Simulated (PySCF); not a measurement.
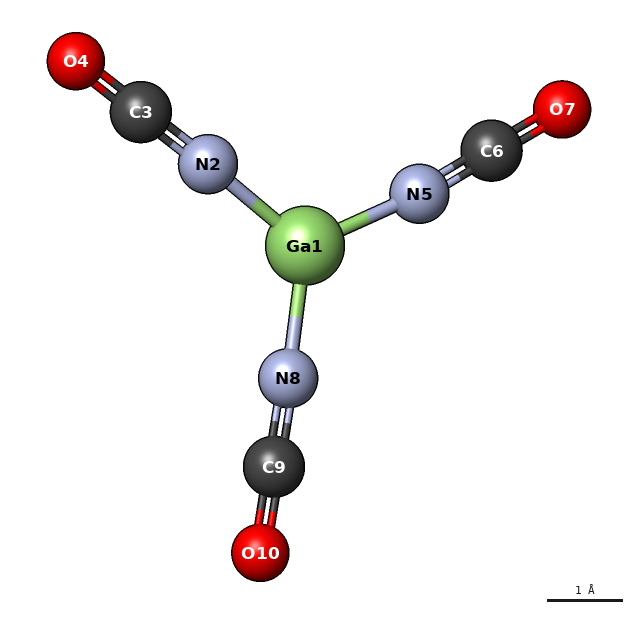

The atoms are numbered. The computed structure is the end point of a PBE0-D3(BJ)/def2-SVP optimisation. No frequency run is at hand to confirm it as a minimum.

Which atoms are bonded, and how long are the bonds?

```
  bond  length (Å)
Ga1–N2       1.790
Ga1–N5       1.790
Ga1–N8       1.789
 N2–C3       1.199
 C3–O4       1.166
 N5–C6       1.200
 C6–O7       1.166
 N8–C9       1.199
C9–O10       1.166
```

The PBE0-D3(BJ)/def2-SVP geometry optimisation behind this (10 atoms in its input) took 2.3 min (wall time) on one thread of Arm Neoverse V2, with a peak memory of 0.61 GiB. The host was shared with other jobs, which can slow a run.
